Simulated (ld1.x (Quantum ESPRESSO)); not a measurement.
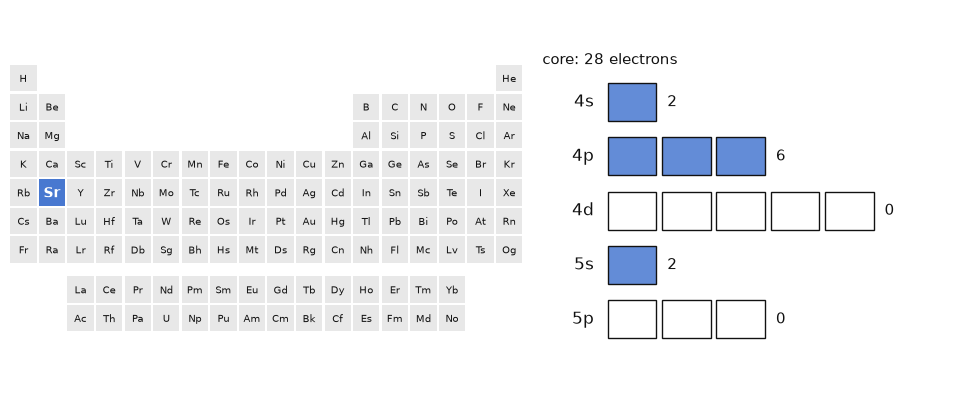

Left, the place of strontium in the periodic table; right, the valence shells of the reference configuration: a box for each of the 2l + 1 orbitals, shaded by the share of the shell that is filled, with the electron count at the right.

# Pseudopotential generation: Sr (part 1 of 2)

Strontium (Sr, Z = 38), core [Ar] 3d10, reference valence 4s2 4p6 4d0 5s2 5p0, valence charge 10. Computed at this level: TM semilocal potential, LDA (PZ), scalar-relativistic, made with ld1.x (Quantum ESPRESSO) 7.5.

**Input file**
```
 &input
   title='Sr', zed=38., rel=1, dft='PZ', iswitch=3,
   config='[Kr] 4d0 5s2 5p0',
   nld=3, rlderiv=3.50, eminld=-5.0, emaxld=5.0, deld=0.02
 /
 &inputp
   pseudotype=1, tm=.true., lloc=1,
   nlcc=.false.,
   file_pseudopw='Sr.pp', file_wfcaegen='ae.wfc', file_wfcncgen='nc.wfc'
 /
3
4S  1  0   2.00   0.00  1.95  1.95  0.0
4D  3  2   0.00   0.00  3.20  3.20  0.0
4P  2  1   6.00   0.00  2.10  2.10  0.0
 &test
   configts(1)='4s2 4p6 4d0 5s2 5p0'
 /
```

**Input of the test run**
```
 &input
   title='Sr', zed=38., rel=1, dft='PZ', iswitch=2,
   config='[Kr] 4d0 5s2 5p0'
 /
 &test
   file_pseudo='Sr.pp', nconf=10,
   configts(1)='4s2 4p6 4d0 5s2 5p0',
   configts(2)='4s2 4p6 4d0 5s1 5p0',
   configts(3)='4s2 4p6 4d0 5s0 5p0',
   configts(4)='4s2 4p6 4d0 5s1.5 5p0',
   configts(5)='4s2 4p6 4d0 5s1 5p1',
   configts(6)='4s2 4p6 4d0.5 5s1.5 5p0',
   configts(7)='4s2 4p6 4d1 5s1 5p0',
   configts(8)='4s2 4p6 4d0 5s0 5p1',
   configts(9)='4s2 4p6 4d0 5s1 5p0', lsdts(9)=1,
   configts(10)='4s2 4p6 4d0 5s1.5 5p0', lsdts(10)=1
 /
```

Command:
```bash
ld1.x < Sr.in > Sr.out
```

**Log**
```
     Program LD1 v.7.5
     --------------------------- All-electron run ----------------------------

     Sr
     scalar relativistic calculation

     atomic number is 38.00
     dft =PZ   lsd =0 sic =0 latt =0  beta=0.20 tr2=1.0E-14
     Exchange-correlation= PZ
                           (   1   1   0   0   0   0   0)
     mesh =1221 r(mesh) = 100.72700 a.u. xmin = -7.00 dx = 0.01250
     1 Ry =  13.60569312 eV, c = 137.03599908

     n l     nl                  e(Ry)          e(Ha)          e(eV)
     1 0     1S 1( 2.00)     -1169.5780      -584.7890    -15912.9200
     2 0     2S 1( 2.00)      -158.4010       -79.2005     -2155.1551
     2 1     2P 1( 6.00)      -140.8703       -70.4352     -1916.6387
     3 0     3S 1( 2.00)       -24.4531       -12.2266      -332.7019
     3 1     3P 1( 6.00)       -18.7969        -9.3984      -255.7447
     4 0     4S 1( 2.00)        -3.0069        -1.5034       -40.9107
     4 1     4P 1( 6.00)        -1.6798        -0.8399       -22.8544
     3 2     3D 1(10.00)        -9.4247        -4.7124      -128.2301
     4 2     4D 1( 0.00)        -0.1033        -0.0516        -1.4052
     5 0     5S 1( 2.00)        -0.2679        -0.1340        -3.6456
     5 1     5P 1( 0.00)        -0.0970        -0.0485        -1.3204

     final scf error:  7.5E-15 reached in  29 iterations

     Etot =   -6351.628563 Ry,   -3175.814281 Ha,  -86418.309059 eV

     Ekin =    6511.440608 Ry,    3255.720304 Ha,   88592.662697 eV
     Encl =  -15304.397763 Ry,   -7652.198882 Ha, -208226.939399 eV
     Eh   =    2643.716576 Ry,    1321.858288 Ha,   35969.596440 eV
     Exc  =    -202.387984 Ry,    -101.193992 Ha,   -2753.628797 eV

     normalization and overlap integrals

     s(1S/1S) =  1.000000  <r> =   0.0392  <r2> =    0.0021  r(max) =   0.0257
     s(2S/2S) =  1.000000  <r> =   0.1727  <r2> =    0.0352  r(max) =   0.1459
     s(2P/2P) =  1.000000  <r> =   0.1505  <r2> =    0.0277  r(max) =   0.1165
     s(3S/3S) =  1.000000  <r> =   0.4931  <r2> =    0.2792  r(max) =   0.4382
     s(3P/3P) =  1.000000  <r> =   0.4992  <r2> =    0.2911  r(max) =   0.4328
     s(4S/4S) =  1.000000  <r> =   1.3557  <r2> =    2.0925  r(max) =   1.1911
     s(4P/4P) =  1.000000  <r> =   1.5695  <r2> =    2.8460  r(max) =   1.3164
     s(3D/3D) =  1.000000  <r> =   0.4986  <r2> =    0.3033  r(max) =   0.3772
     s(4D/4D) =  1.000000  <r> =   3.4567  <r2> =   15.4589  r(max) =   2.1434
     s(5S/5S) =  1.000000  <r> =   4.2710  <r2> =   20.8157  r(max) =   3.6234
     s(5P/5P) =  1.000000  <r> =   5.8398  <r2> =   39.2658  r(max) =   4.8303

     ------------------------ End of All-electron run ------------------------

     --------------------- Generating NC pseudopotential ---------------------

      Generating local pot.: lloc=1, matching radius rcloc =   2.1000

      Wfc   4S  rcut= 1.939  Using Troullier-Martins method

      Wfc   4D  rcut= 3.198  Using Troullier-Martins method

     ------------------- End of pseudopotential generation -------------------

     --------------------------- All-electron run ----------------------------

     Sr
     scalar relativistic calculation

     atomic number is 38.00
     dft =PZ   lsd =0 sic =0 latt =0  beta=0.20 tr2=1.0E-14
     Exchange-correlation= PZ
                           (   1   1   0   0   0   0   0)
     mesh =1221 r(mesh) = 100.72700 a.u. xmin = -7.00 dx = 0.01250
     1 Ry =  13.60569312 eV, c = 137.03599908

     n l     nl                  e(Ry)          e(Ha)          e(eV)
     1 0     1S 1( 2.00)     -1169.5780      -584.7890    -15912.9200
     2 0     2S 1( 2.00)      -158.4010       -79.2005     -2155.1551
     2 1     2P 1( 6.00)      -140.8703       -70.4352     -1916.6387
     3 0     3S 1( 2.00)       -24.4531       -12.2266      -332.7019
     3 1     3P 1( 6.00)       -18.7969        -9.3984      -255.7447
     4 0     4S 1( 2.00)        -3.0069        -1.5034       -40.9107
     4 1     4P 1( 6.00)        -1.6798        -0.8399       -22.8544
     3 2     3D 1(10.00)        -9.4247        -4.7124      -128.2301
     4 2     4D 1( 0.00)        -0.1033        -0.0516        -1.4052
     5 0     5S 1( 2.00)        -0.2679        -0.1340        -3.6456
     5 1     5P 1( 0.00)        -0.0970        -0.0485        -1.3204

     final scf error:  7.5E-15 reached in  29 iterations

     Etot =   -6351.628563 Ry,   -3175.814281 Ha,  -86418.309059 eV

     Ekin =    6511.440608 Ry,    3255.720304 Ha,   88592.662697 eV
     Encl =  -15304.397763 Ry,   -7652.198882 Ha, -208226.939399 eV
     Eh   =    2643.716576 Ry,    1321.858288 Ha,   35969.596440 eV
     Exc  =    -202.387984 Ry,    -101.193992 Ha,   -2753.628797 eV

     normalization and overlap integrals

     s(1S/1S) =  1.000000  <r> =   0.0392  <r2> =    0.0021  r(max) =   0.0257
     s(2S/2S) =  1.000000  <r> =   0.1727  <r2> =    0.0352  r(max) =   0.1459
     s(2P/2P) =  1.000000  <r> =   0.1505  <r2> =    0.0277  r(max) =   0.1165
     s(3S/3S) =  1.000000  <r> =   0.4931  <r2> =    0.2792  r(max) =   0.4382
     s(3P/3P) =  1.000000  <r> =   0.4992  <r2> =    0.2911  r(max) =   0.4328
     s(4S/4S) =  1.000000  <r> =   1.3557  <r2> =    2.0925  r(max) =   1.1911
     s(4P/4P) =  1.000000  <r> =   1.5695  <r2> =    2.8460  r(max) =   1.3164
     s(3D/3D) =  1.000000  <r> =   0.4986  <r2> =    0.3033  r(max) =   0.3772
     s(4D/4D) =  1.000000  <r> =   3.4567  <r2> =   15.4589  r(max) =   2.1434
     s(5S/5S) =  1.000000  <r> =   4.2710  <r2> =   20.8157  r(max) =   3.6234
     s(5P/5P) =  1.000000  <r> =   5.8398  <r2> =   39.2658  r(max) =   4.8303

     ------------------------ End of All-electron run ------------------------

     Computing logarithmic derivative in   3.51199
     Computing logarithmic derivative in   3.51199
     Computing the partial wave expansion
     R is outside the sphere for l=    0 j= 0.00
       no projector for channel:   1
     R is outside the sphere for l=    2 j= 0.00

     ---------------------- Testing the pseudopotential ----------------------

     Sr
     scalar relativistic calculation

     atomic number is 38.00   valence charge is 10.00
     dft =PZ   lsd =0 sic =0 latt =0  beta=0.20 tr2=1.0E-14
     mesh =1221 r(mesh) = 100.72700 xmin = -7.00 dx = 0.01250

     n l     nl             e AE (Ry)        e PS (Ry)    De AE-PS (Ry)
     1 0     4S   1( 2.00)       -3.00688       -3.00688        0.00000
     2 1     4P   1( 6.00)       -1.67977       -1.67977        0.00000
     3 2     4D   1( 0.00)       -0.10328       -0.10328       -0.00000
     2 0     5S   1( 2.00)       -0.26795       -0.29160        0.02365  !
     3 1     5P   1( 0.00)       -0.09705       -0.09877        0.00172

     eps = 8.4E-15  iter = 18

     Etot =   -6351.628563 Ry,   -3175.814281 Ha,  -86418.309059 eV
     Etotps =   -62.438368 Ry,     -31.219184 Ha,    -849.517277 eV

     Ekin =      17.444749 Ry,       8.722375 Ha,     237.347902 eV
     Encl =    -120.857117 Ry,     -60.428559 Ha,   -1644.344852 eV
     Ehrt =      48.303623 Ry,      24.151811 Ha,     657.204269 eV
     Ecxc =      -8.245995 Ry,      -4.122997 Ha,    -112.192477 eV
     Epseu=       0.916372 Ry,       0.458186 Ha,      12.467881 eV

     ---------------------- End of pseudopotential test ----------------------
```

**Output of the test run (extracts)**
```
     ---------------------- Testing the pseudopotential ----------------------

     Sr
     scalar relativistic calculation

     atomic number is 38.00   valence charge is 10.00
     dft =PZ   lsd =0 sic =0 latt =0  beta=0.20 tr2=1.0E-14
     mesh =1221 r(mesh) = 100.72700 xmin = -7.00 dx = 0.01250

     n l     nl             e AE (Ry)        e PS (Ry)    De AE-PS (Ry)
     1 0     4S   1( 2.00)       -3.00688       -3.00688        0.00000
     2 1     4P   1( 6.00)       -1.67977       -1.67977        0.00000
     3 2     4D   1( 0.00)       -0.10328       -0.10328       -0.00000
     2 0     5S   1( 2.00)       -0.26795       -0.29160        0.02365  !
     3 1     5P   1( 0.00)       -0.09705       -0.09877        0.00172

     eps = 6.3E-15  iter = 19

     Etot =   -6351.628563 Ry,   -3175.814281 Ha,  -86418.309059 eV
     Etotps =   -62.438368 Ry,     -31.219184 Ha,    -849.517270 eV

     Ekin =      17.444750 Ry,       8.722375 Ha,     237.347918 eV
     Encl =    -120.857119 Ry,     -60.428559 Ha,   -1644.344870 eV
     Ehrt =      48.303624 Ry,      24.151812 Ha,     657.204280 eV
     Ecxc =      -8.245995 Ry,      -4.122998 Ha,    -112.192479 eV
     Epseu=       0.916372 Ry,       0.458186 Ha,      12.467881 eV

     ---------------------- End of pseudopotential test ----------------------

     ---------------------- Testing the pseudopotential ----------------------

     Sr
     scalar relativistic calculation

     atomic number is 38.00   valence charge is 10.00
     dft =PZ   lsd =0 sic =0 latt =0  beta=0.20 tr2=1.0E-14
     mesh =1221 r(mesh) = 100.72700 xmin = -7.00 dx = 0.01250

     n l     nl             e AE (Ry)        e PS (Ry)    De AE-PS (Ry)
     1 0     4S   1( 2.00)       -3.47808       -3.50315        0.02507  !
     2 1     4P   1( 6.00)       -2.14742       -2.17080        0.02338  !
     3 2     4D   1( 0.00)       -0.51418       -0.52935        0.01517  !
     2 0     5S   1( 1.00)       -0.63115       -0.67524        0.04409  !
     3 1     5P   1( 0.00)       -0.40844       -0.41831        0.00987  !

     eps = 4.3E-15  iter = 16

     Etot =   -6351.182909 Ry,   -3175.591455 Ha,  -86412.245632 eV
     Etotps =   -61.959422 Ry,     -30.979711 Ha,    -843.000887 eV
     dEtot_ae =       0.445654 Ry
     dEtot_ps =       0.478945 Ry,   Delta E=      -0.033292 Ry

     Ekin =      17.186717 Ry,       8.593358 Ha,     233.837195 eV
     Encl =    -115.841548 Ry,     -57.920774 Ha,   -1576.104552 eV
     Ehrt =      43.696928 Ry,      21.848464 Ha,     594.526995 eV
     Ecxc =      -7.923969 Ry,      -3.961985 Ha,    -107.811095 eV
     Epseu=       0.922450 Ry,       0.461225 Ha,      12.550569 eV

     ---------------------- End of pseudopotential test ----------------------

     ---------------------- Testing the pseudopotential ----------------------

     Sr
     scalar relativistic calculation

     atomic number is 38.00   valence charge is 10.00
     dft =PZ   lsd =0 sic =0 latt =0  beta=0.20 tr2=1.0E-14
     mesh =1221 r(mesh) = 100.72700 xmin = -7.00 dx = 0.01250

     n l     nl             e AE (Ry)        e PS (Ry)    De AE-PS (Ry)
     1 0     4S   1( 2.00)       -4.03178       -4.09407        0.06229  !
     2 1     4P   1( 6.00)       -2.69398       -2.75111        0.05714  !
     3 2     4D   1( 0.00)       -0.98484       -1.02372        0.03888  !
     2 0     5S   1( 0.00)       -0.99654       -1.07770        0.08116  !
     3 1     5P   1( 0.00)       -0.71099       -0.73994        0.02895  !

     eps = 4.8E-15  iter = 14

     Etot =   -6350.361125 Ry,   -3175.180562 Ha,  -86401.064681 eV
     Etotps =   -61.078386 Ry,     -30.539193 Ha,    -831.013783 eV
     dEtot_ae =       1.267438 Ry
     dEtot_ps =       1.359981 Ry,   Delta E=      -0.092543 Ry

     Ekin =      16.682153 Ry,       8.341077 Ha,     226.972260 eV
     Encl =    -109.839792 Ry,     -54.919896 Ha,   -1494.446507 eV
     Ehrt =      38.723259 Ry,      19.361630 Ha,     526.856781 eV
     Ecxc =      -7.579084 Ry,      -3.789542 Ha,    -103.118697 eV
     Epseu=       0.935078 Ry,       0.467539 Ha,      12.722380 eV

     ---------------------- End of pseudopotential test ----------------------

     ---------------------- Testing the pseudopotential ----------------------

     Sr
     scalar relativistic calculation

     atomic number is 38.00   valence charge is 10.00
     dft =PZ   lsd =0 sic =0 latt =0  beta=0.20 tr2=1.0E-14
     mesh =1221 r(mesh) = 100.72700 xmin = -7.00 dx = 0.01250

     n l     nl             e AE (Ry)        e PS (Ry)    De AE-PS (Ry)
     1 0     4S   1( 2.00)       -3.23068       -3.24210        0.01142  !
     2 1     4P   1( 6.00)       -1.90216       -1.91292        0.01076  !
     3 2     4D   1( 0.00)       -0.29834       -0.30514        0.00680  !
     2 0     5S   1( 1.50)       -0.44374       -0.47671        0.03296  !
     3 1     5P   1( 0.00)       -0.24635       -0.25160        0.00524  !

     eps = 9.8E-15  iter = 18

     Etot =   -6351.451231 Ry,   -3175.725616 Ha,  -86415.896340 eV
     Etotps =   -62.246935 Ry,     -31.123468 Ha,    -846.912702 eV
     dEtot_ae =       0.177332 Ry
     dEtot_ps =       0.191432 Ry,   Delta E=      -0.014101 Ry

     Ekin =      17.343943 Ry,       8.671971 Ha,     235.976361 eV
     Encl =    -118.482949 Ry,     -59.241474 Ha,   -1612.042640 eV
     Ehrt =      46.064331 Ry,      23.032166 Ha,     626.737153 eV
     Ecxc =      -8.090981 Ry,      -4.045491 Ha,    -110.083410 eV
     Epseu=       0.918721 Ry,       0.459360 Ha,      12.499834 eV

     ---------------------- End of pseudopotential test ----------------------

     ---------------------- Testing the pseudopotential ----------------------

     Sr
     scalar relativistic calculation

     atomic number is 38.00   valence charge is 10.00
     dft =PZ   lsd =0 sic =0 latt =0  beta=0.20 tr2=1.0E-14
     mesh =1221 r(mesh) = 100.72700 xmin = -7.00 dx = 0.01250

     n l     nl             e AE (Ry)        e PS (Ry)    De AE-PS (Ry)
     1 0     4S   1( 2.00)       -3.10485       -3.12502        0.02017  !
     2 1     4P   1( 6.00)       -1.77560       -1.79389        0.01829  !
     3 2     4D   1( 0.00)       -0.17097       -0.18140        0.01043  !
     2 0     5S   1( 1.00)       -0.31861       -0.35295        0.03434  !
     3 1     5P   1( 1.00)       -0.13750       -0.14519        0.00769  !

     eps = 1.4E-15  iter = 25

     Etot =   -6351.452819 Ry,   -3175.726410 Ha,  -86415.917947 eV
     Etotps =   -62.238515 Ry,     -31.119257 Ha,    -846.798134 eV
     dEtot_ae =       0.175744 Ry
     dEtot_ps =       0.199853 Ry,   Delta E=      -0.024109 Ry

     Ekin =      17.403312 Ry,       8.701656 Ha,     236.784128 eV
     Encl =    -119.655261 Ry,     -59.827630 Ha,   -1627.992755 eV
     Ehrt =      47.237209 Ry,      23.618604 Ha,     642.694967 eV
     Ecxc =      -8.145007 Ry,      -4.072503 Ha,    -110.818463 eV
     Epseu=       0.921231 Ry,       0.460616 Ha,      12.533989 eV

     ---------------------- End of pseudopotential test ----------------------

     ---------------------- Testing the pseudopotential ----------------------

     Sr
     scalar relativistic calculation

     atomic number is 38.00   valence charge is 10.00
     dft =PZ   lsd =0 sic =0 latt =0  beta=0.20 tr2=1.0E-14
     mesh =1221 r(mesh) = 100.72700 xmin = -7.00 dx = 0.01250

     n l     nl             e AE (Ry)        e PS (Ry)    De AE-PS (Ry)
     1 0     4S   1( 2.00)       -2.96208       -2.97537        0.01329  !
     2 1     4P   1( 6.00)       -1.63821       -1.64948        0.01127  !
     3 2     4D   1( 0.50)       -0.08403       -0.08890        0.00487
     2 0     5S   1( 1.50)       -0.25668       -0.28244        0.02576  !
     3 1     5P   1( 0.00)       -0.09293       -0.09663        0.00371

     eps = 5.7E-16  iter = 19

     Etot =   -6351.544122 Ry,   -3175.772061 Ha,  -86417.160184 eV
     Etotps =   -62.342801 Ry,     -31.171400 Ha,    -848.217015 eV
     dEtot_ae =       0.084441 Ry
     dEtot_ps =       0.095567 Ry,   Delta E=      -0.011126 Ry

     Ekin =      17.671688 Ry,       8.835844 Ha,     240.435569 eV
     Encl =    -121.219019 Ry,     -60.609510 Ha,   -1649.268776 eV
     Ehrt =      48.581945 Ry,      24.290973 Ha,     660.991036 eV
     Ecxc =      -8.290835 Ry,      -4.145418 Ha,    -112.802563 eV
     Epseu=       0.913421 Ry,       0.456710 Ha,      12.427719 eV

     ---------------------- End of pseudopotential test ----------------------

     ---------------------- Testing the pseudopotential ----------------------

     Sr
     scalar relativistic calculation

     atomic number is 38.00   valence charge is 10.00
     dft =PZ   lsd =0 sic =0 latt =0  beta=0.20 tr2=1.0E-14
     mesh =1221 r(mesh) = 100.72700 xmin = -7.00 dx = 0.01250

     n l     nl             e AE (Ry)        e PS (Ry)    De AE-PS (Ry)
     1 0     4S   1( 2.00)       -2.93247       -2.95470        0.02223  !
     2 1     4P   1( 6.00)       -1.61104       -1.62964        0.01860  !
     3 2     4D   1( 1.00)       -0.07392       -0.08132        0.00740  !
     2 0     5S   1( 1.00)       -0.25111       -0.27796        0.02685  !
     3 1     5P   1( 0.00)       -0.09289       -0.09768        0.00480

     eps = 6.0E-15  iter = 23

     Etot =   -6351.456599 Ry,   -3175.728300 Ha,  -86415.969374 eV
     Etotps =   -62.245179 Ry,     -31.122589 Ha,    -846.888804 eV
     dEtot_ae =       0.171964 Ry
     dEtot_ps =       0.193189 Ry,   Delta E=      -0.021225 Ry

     Ekin =      17.866635 Ry,       8.933318 Ha,     243.087956 eV
     Encl =    -121.462512 Ry,     -60.731256 Ha,   -1652.581664 eV
     Ehrt =      48.764277 Ry,      24.382139 Ha,     663.471788 eV
     Ecxc =      -8.324985 Ry,      -4.162492 Ha,    -113.267186 eV
     Epseu=       0.911405 Ry,       0.455703 Ha,      12.400302 eV

     ---------------------- End of pseudopotential test ----------------------

     ---------------------- Testing the pseudopotential ----------------------

     Sr
     scalar relativistic calculation

     atomic number is 38.00   valence charge is 10.00
     dft =PZ   lsd =0 sic =0 latt =0  beta=0.20 tr2=1.0E-14
     mesh =1221 r(mesh) = 100.72700 xmin = -7.00 dx = 0.01250

     n l     nl             e AE (Ry)        e PS (Ry)    De AE-PS (Ry)
     1 0     4S   1( 2.00)       -3.56874       -3.61972        0.05098  !
     2 1     4P   1( 6.00)       -2.23532       -2.28179        0.04647  !
     3 2     4D   1( 0.00)       -0.57907       -0.60861        0.02955  !
     2 0     5S   1( 0.00)       -0.67706       -0.73455        0.05749  !
     3 1     5P   1( 1.00)       -0.45183       -0.47105        0.01922  !

     eps = 4.8E-15  iter = 17

     Etot =   -6350.959349 Ry,   -3175.479674 Ha,  -86409.203934 eV
     Etotps =   -61.699891 Ry,     -30.849945 Ha,    -839.469781 eV
     dEtot_ae =       0.669214 Ry
     dEtot_ps =       0.738477 Ry,   Delta E=      -0.069262 Ry

     Ekin =      17.130250 Ry,       8.565125 Ha,     233.068924 eV
     Encl =    -114.647590 Ry,     -57.323795 Ha,   -1559.859923 eV
     Ehrt =      42.712280 Ry,      21.356140 Ha,     581.130168 eV
     Ecxc =      -7.824404 Ry,      -3.912202 Ha,    -106.456436 eV
     Epseu=       0.929573 Ry,       0.464787 Ha,      12.647485 eV

     ---------------------- End of pseudopotential test ----------------------
```

(Continued in part 2.) Outcome of the run: generated; the pseudo-atom misses its reference levels by up to 0.32 eV (5s, which has no pseudo-wave of its own).

The run behind this took 1.9 s of wall time on one thread (processor not recorded).
